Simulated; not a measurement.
# Hf2SnSe6: single-point calculation

The run: single-point calculation of Hf2SnSe6 (P-31m, 9 atoms in the cell). Method and program: DFT, PBE, plane waves, PAW, no spin polarisation.

The structure was made by a generator, so it may or may not be a known phase. Figures and captions count atoms from 1; the log counts them from 0 in places.

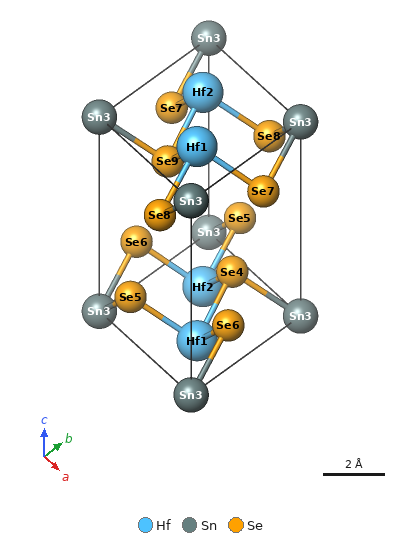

Figure 1. The input geometry (ball-and-stick view of the cell of the calculation, seen at an oblique angle; atoms are numbered from 1 in the order of the input). An atom can appear more than once, as a periodic image.

### The input
```yaml
crystal:
  lattice:
    - [6.6130217631, 0.0, 0.0]
    - [-3.3065108816, 5.7270448426, 0.0]
    - [0.0, 0.0, 7.2049640766]
  atoms:
    - { symbol: Hf, position: [0.6666666667, 0.3333333333, 0.0] }
    - { symbol: Hf, position: [0.3333333333, 0.6666666667, 0.0] }
    - { symbol: Sn, position: [0.0, 0.0, 0.0] }
    - { symbol: Se, position: [0.6605245377, 0.6605245377, 0.2201267845] }
    - { symbol: Se, position: [0.3394754623, 0.0, 0.2201267845] }
    - { symbol: Se, position: [0.0, 0.3394754623, 0.2201267845] }
    - { symbol: Se, position: [0.0, 0.6605245377, 0.7798732155] }
    - { symbol: Se, position: [0.6605245377, 0.0, 0.7798732155] }
    - { symbol: Se, position: [0.3394754623, 0.3394754623, 0.7798732155] }
basis:
  ecutwfc: 420
kpoints:
  mp_grid: { grid: [6, 6, 6] }
hamiltonian:
  xc: pbe
scf:
  occupations: { method: gaussian, width: 0.01 }
  lower_state_search: light
output:
  forces: true
  eigenvalues: true
  stress: true
```

Command:
```bash
dft run input.yaml --threads 4 --pin off --max-ram 8192MiB --backend cpu --events-out ev --progress --plain --runs-dir out
```

### What the program printed
```
Engine: dft, aarch64-unknown-linux-gnu
Pseudopotentials: kind: paw
Pseudopotential: Hf, paw, valence charge 26, recommended cutoff 420 eV (normal), Hf.paw
Pseudopotential: Sn, paw, valence charge 14, recommended cutoff 420 eV (normal), Sn.paw
Pseudopotential: Se, paw, valence charge 16, recommended cutoff 420 eV (normal), Se.paw
Functional definition: PBE
  parameter kappa = 0.804
  parameter beta = 0.06672455060314922
  exchange = pbe_x(kappa = kappa, mu = beta*pi^2/3)
  correlation = pbe_c(beta = beta)
Crystal: 9 atoms, lattice volume = 272.874 Å³
Basis set: ecut = 420 eV, 5293 PW (Γ), exchange–correlation on 90×90×100 points (8 copies of the dense FFT grid, shifted against one another)
Bands: 98, of which v1, the nominal top of the filled ones, is band 81 counted from 1 (80 counted from 0)
Symmetry: 12 space group operations
Space group: P-31m (ITA 162), of the structure as read, at distance tolerance 6.5e-5 Å
k-points: 34 of 216
Non-local potential: Hf, projectors of the file, l = 0: 3, l = 1: 2, l = 2: 2, l = 3: 3
Non-local potential: Sn, projectors of the file, l = 0: 2, l = 1: 2, l = 2: 2, l = 3: 2
Non-local potential: Se, projectors of the file, l = 0: 2, l = 1: 2, l = 2: 3, l = 3: 1
PAW form: soft (Blöchl's): semilocal exchange-correlation on the pseudo side does not see the compensation charge
PAW one-centre angular grid: Hf, 590 points (default); XC on 64 Gauss nodes
PAW one-centre angular grid: Sn, 590 points (default); XC on 64 Gauss nodes
PAW one-centre angular grid: Se, 590 points (default); XC on 64 Gauss nodes
Initial density: superposition of atomic densities (neutral atoms: chi_scale 0, normalization atom), corrected by the library's trained network
Initial wavefunctions: pseudopotential atomic-orbital guess
Functional: x = pbe(κ = 0.804, μ = 0.2195149727645171), c = pbe(β = 0.06672455060314922)
SCF iter   1: F=—  HF=-70290.038685 eV  |F-HF|=—  |Δ(HF+E_count)|=         —  Δρ=2.69e-3  dr2=5.49e-2  ethr=1.77e-3  ⟨swp⟩=6.1  Hψ=11254  notcnv=0  defer=87
preconditioner: auto → Resta (q_TF=auto, 2.501 Å⁻¹)  ε∞=3.5  [insulator: Δε(μ)=0.188 eV  Ē_g=13.312 eV  σ=0.010 eV  W_gap=1.00  n_scr=70 (ndim 8)  ℏωp=20.8 eV  f_vac=0.236  D(μ)=0.00/eV (n_scr^D=0)  ε∞_Penn≈3.5]
SCF iter   2: F=—  HF=-70290.029494 eV  |F-HF|=—  |Δ(HF+E_count)|=   9.19e-3  Δρ=1.34e-3  dr2=3.67e-3  ethr=3.39e-5  ⟨swp⟩=2.0  Hψ=4855  notcnv=0  defer=343
SCF iter   3: F=—  HF=-70290.029557 eV  |F-HF|=—  |Δ(HF+E_count)|=   6.36e-5  Δρ=6.68e-4  dr2=1.13e-3  ethr=2.27e-6  ⟨swp⟩=2.0  Hψ=4497  notcnv=0  defer=173
automatic band count: iteration 3 solves 93 bands in place of 98: the levels show a gap, and the empty bands left out lie too high to hold charge; the band table lists the bands solved (type scf.n_extra_bands for more)
SCF iter   4: F=—  HF=-70290.029820 eV  |F-HF|=—  |Δ(HF+E_count)|=   2.63e-4  Δρ=2.28e-4  dr2=1.56e-4  ethr=6.96e-7  ⟨swp⟩=2.0  Hψ=5957  notcnv=0  defer=173
SCF iter   5: F=—  HF=-70290.029814 eV  |F-HF|=—  |Δ(HF+E_count)|=   6.45e-6  Δρ=7.76e-5  dr2=2.48e-5  ethr=9.64e-8  ⟨swp⟩=2.0  Hψ=5743  notcnv=0  defer=173
SCF iter   6: F=—  HF=-70290.029590 eV  |F-HF|=—  |Δ(HF+E_count)|=   2.24e-4  Δρ=2.86e-5  dr2=4.09e-6  ethr=1.53e-8  ⟨swp⟩=2.0  Hψ=4275  notcnv=0  defer=173
SCF iter   7: F=—  HF=-70290.029596 eV  |F-HF|=—  |Δ(HF+E_count)|=   5.62e-6  Δρ=8.67e-6  dr2=3.79e-7  ethr=2.53e-9  ⟨swp⟩=2.0  Hψ=5676  notcnv=0  defer=173
SCF iter   8: F=-70290.029596 eV  HF=-70290.029596 eV  |F-HF|=5.99e-8  |Δ(HF+E_count)|=   7.68e-7  Δρ=2.97e-6  dr2=5.10e-8  ethr=6.17e-11  ⟨swp⟩=9.8  Hψ=13225  notcnv=0
SCF 1 converged in 8 iterations: F = -70290.029596 eV  dr2 = 5.10e-8
  greatest PAW one-centre occupation: 1.000 electrons in one spin orbital (limit 2), on the Se atom at site 7 (counted from 0), in its partial waves of l = 2
```

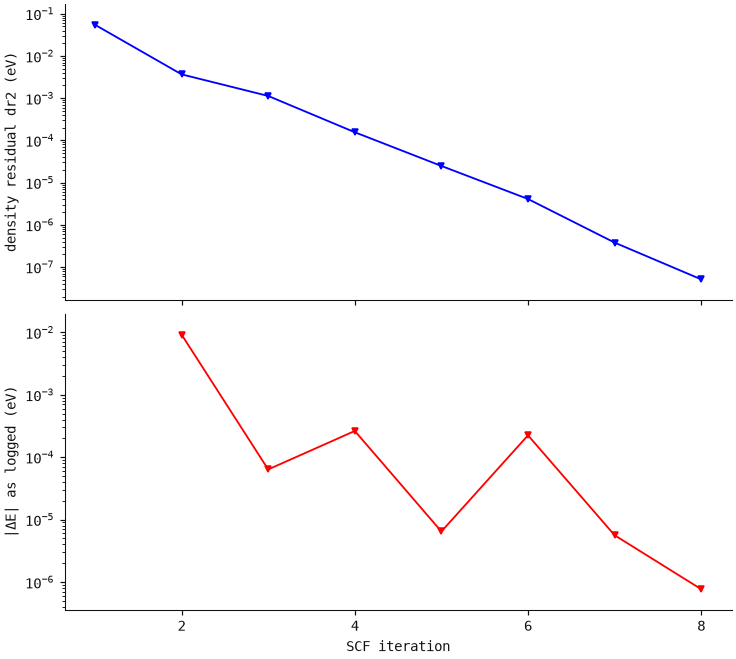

Figure 2. Convergence of the self-consistent field: density residual dr2 and size of the energy change against the SCF iteration. The residual falls at every step.

```
SCF converged after 8 iterations
Free energy (F): -70290.029596 eV
Harris-Foulkes:  -70290.029596 eV  (|F-HF|=5.99e-8)
Internal energy: -70290.029596 eV  (E = F + TS)
E sigma→0 (E₀):  -70290.029596 eV
Fermi energy:    7.206912 eV
--- Per-component energies (eV) ---
  E_band       = -3062.937440
  E_kinetic    = 1735.583937
  E_local      = -36633.358282  (includes V_loc(G=0)·N_el)
  E_nonlocal   = -6095.694722
  E_hartree    = 17668.738312
  E_xc         = -1604.362126
  E_vxc        = -1212.951776  (∫ρ·V_xc dr)
  E_paw        = -29459.775171  (= ΣΔE_a)
  E_vpaw       = 3806.011209  (= ΣTr[D̂ρ^β])
  E_aug_tail   = -0.003541  (compensation charges beyond the density's cutoff)
  E_ewald      = -15901.158005
  E_smearing   = -0.000000  (= −TS)
  E_closure    = -0.000000  (closes the sum)
  Σ components = -70290.029596   (vs F -70290.029596, Δ=0.00e0)
--- Forces (eV/Å), atoms counted from 1 ---
  atom   1  Hf    -0.00000000    -0.00000000     0.00000000
  atom   2  Hf     0.00000000     0.00000000     0.00000000
  atom   3  Sn    -0.00000000    -0.00000000     0.00000000
  atom   4  Se    -0.00010798    -0.00018702     0.00066082
  atom   5  Se     0.00021595     0.00000000     0.00066082
  atom   6  Se    -0.00010798     0.00018702     0.00066082
  atom   7  Se     0.00010798    -0.00018702    -0.00066082
  atom   8  Se    -0.00021595    -0.00000000    -0.00066082
  atom   9  Se     0.00010798     0.00018702    -0.00066082
  max |Σ_I F_I| component: 6.94e-18 eV/Å
--- Stress (GPa, compression-positive) ---
        0.002736      -0.000000      -0.000000
        0.000000       0.002736       0.000000
       -0.000000       0.000000       0.003270
  P = ⅓ Tr σ = 0.0029 GPa (0.029 kbar)
--- Band table (eV; the first three rows and the last of 34) ---
  k-point 0: bands = ["-55.3078", "-55.3057", "-39.5870", "-39.5870", "-39.5868", "-39.5868", "-39.5868", "-39.5868", "-39.5633", "-39.5633", "-39.5632", "-39.5632", "-39.5632", "-39.5631", "-39.5611", "-39.5610", "-39.5610", "-39.5610", "-39.5609", "-39.5609", "-39.5042", "-39.5042", "-39.5042", "-39.5040", "-39.5040", "-39.5037", "-39.4978", "-39.4977", "-39.4977", "-39.4976", "-39.4974", "-39.4974", "-23.9663", "-23.9663", "-23.9162", "-23.9162", "-23.9120", "-23.8942", "-14.3815", "-14.3815", "-14.3354", "-14.3354", "-14.3204", "-6.0912", "-5.3512", "-5.2874", "-5.2874", "-5.2785", "-5.2759", "-5.2726", "-5.2720", "-5.2720", "-5.2619", "-5.2532", "-5.2532", "-5.2500", "-5.2500", "-5.2410", "-4.8044", "-4.7485", "-4.7485", "-4.4575", "-4.4575", "0.2256", "3.1503", "3.1503", "3.2400", "3.2657", "4.2262", "4.2716", "4.2716", "4.9778", "4.9778", "5.0387", "5.0387", "5.1737", "6.2312", "6.2312", "6.6188", "7.1325", "7.1325", "7.6530", "9.4085", "9.4085", "9.4544", "9.8583", "10.0208", "10.0208", "11.2379", "11.5977", "11.5977", "11.8229", "12.0891"]
  k-point 1: bands = ["-55.3078", "-55.3057", "-39.5870", "-39.5870", "-39.5868", "-39.5868", "-39.5868", "-39.5868", "-39.5633", "-39.5633", "-39.5632", "-39.5632", "-39.5632", "-39.5631", "-39.5611", "-39.5610", "-39.5610", "-39.5610", "-39.5609", "-39.5609", "-39.5042", "-39.5042", "-39.5042", "-39.5040", "-39.5040", "-39.5037", "-39.4978", "-39.4977", "-39.4977", "-39.4976", "-39.4974", "-39.4974", "-23.9663", "-23.9663", "-23.9162", "-23.9162", "-23.9120", "-23.8942", "-14.3815", "-14.3815", "-14.3354", "-14.3354", "-14.3204", "-6.0829", "-5.3534", "-5.2873", "-5.2873", "-5.2785", "-5.2759", "-5.2726", "-5.2720", "-5.2720", "-5.2619", "-5.2532", "-5.2532", "-5.2500", "-5.2500", "-5.2410", "-4.8169", "-4.7489", "-4.7489", "-4.4568", "-4.4568", "0.2399", "3.1318", "3.1318", "3.2803", "3.3055", "4.2017", "4.2451", "4.2451", "4.9893", "4.9893", "5.0801", "5.0801", "5.1417", "6.2700", "6.2700", "6.3984", "7.1256", "7.1256", "7.6893", "9.3961", "9.3961", "9.4649", "10.0040", "10.0040", "10.0488", "11.2334", "11.5466", "11.5466", "12.0079", "12.1451"]
  k-point 2: bands = ["-55.3078", "-55.3057", "-39.5870", "-39.5870", "-39.5868", "-39.5868", "-39.5868", "-39.5868", "-39.5633", "-39.5633", "-39.5632", "-39.5632", "-39.5632", "-39.5631", "-39.5611", "-39.5610", "-39.5610", "-39.5610", "-39.5609", "-39.5609", "-39.5042", "-39.5042", "-39.5042", "-39.5040", "-39.5040", "-39.5037", "-39.4978", "-39.4977", "-39.4977", "-39.4976", "-39.4974", "-39.4974", "-23.9663", "-23.9663", "-23.9162", "-23.9162", "-23.9120", "-23.8942", "-14.3815", "-14.3815", "-14.3354", "-14.3354", "-14.3204", "-6.0659", "-5.3584", "-5.2873", "-5.2873", "-5.2786", "-5.2759", "-5.2726", "-5.2720", "-5.2720", "-5.2619", "-5.2532", "-5.2532", "-5.2500", "-5.2500", "-5.2410", "-4.8421", "-4.7498", "-4.7498", "-4.4554", "-4.4554", "0.2682", "3.0960", "3.0960", "3.3109", "3.4574", "4.1517", "4.1992", "4.1992", "5.0147", "5.0147", "5.0770", "5.1503", "5.1503", "5.9915", "6.3538", "6.3538", "7.1113", "7.1113", "7.7551", "9.3729", "9.3729", "9.4851", "9.9615", "9.9615", "10.3732", "11.2174", "11.4390", "11.4390", "12.2447", "12.2447"]
  k-point 33: bands = ["-55.3067", "-55.3067", "-39.5871", "-39.5869", "-39.5868", "-39.5868", "-39.5868", "-39.5868", "-39.5634", "-39.5634", "-39.5633", "-39.5633", "-39.5632", "-39.5630", "-39.5612", "-39.5610", "-39.5610", "-39.5610", "-39.5609", "-39.5609", "-39.5042", "-39.5042", "-39.5042", "-39.5039", "-39.5039", "-39.5038", "-39.4978", "-39.4977", "-39.4977", "-39.4975", "-39.4975", "-39.4974", "-23.9728", "-23.9415", "-23.9415", "-23.9098", "-23.9029", "-23.9029", "-14.3818", "-14.3818", "-14.3354", "-14.3354", "-14.3202", "-5.4790", "-5.3479", "-5.3479", "-5.2841", "-5.2841", "-5.2690", "-5.2690", "-5.2666", "-5.2666", "-5.2540", "-5.2516", "-5.2516", "-5.2499", "-5.2429", "-5.1676", "-5.0749", "-5.0749", "-4.7938", "-4.6002", "-4.6002", "0.4055", "3.3406", "3.3406", "3.4514", "3.6023", "3.6023", "4.3599", "4.3599", "4.9360", "4.9893", "5.5910", "5.6444", "5.6444", "6.0769", "6.0769", "6.2054", "6.5249", "6.5249", "7.2813", "8.7575", "8.7575", "9.8050", "10.1229", "10.3384", "10.3384", "11.2216", "11.6134", "11.6134", "12.0848", "12.0848"]
```

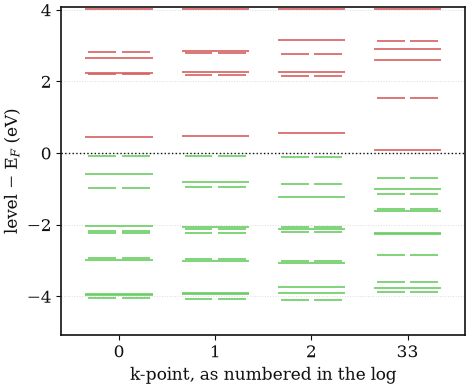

Figure 3. Kohn–Sham levels near the Fermi level (dotted) at the few k-points that the log prints; levels within 0.02 eV of each other stand side by side. Among these points the highest filled and lowest empty levels are 0.15 eV apart, which is the gap on the mesh.

### Key numbers

- outcome: converged
- space group (tolerance 0.01 Å): P-31m (162)
- electrons treated: 162
- free energy: −70290.0296 eV
- Fermi energy: 7.207 eV
- gap on the k-point mesh: 0.15 eV
- pressure: 0.00 GPa
- largest force (length of the vector): 0.001 eV/Å
- hardware: 4 threads of Arm Neoverse N1, 54 GiB of memory available, shared host
- wall time: 23 s (CPU time 91 s)
- peak memory: 1.2 GiB

### Notes

Settings chosen away from the usual ones: scf.lower_state_search set to light. Spin–orbit coupling is left out, which matters for Hf.
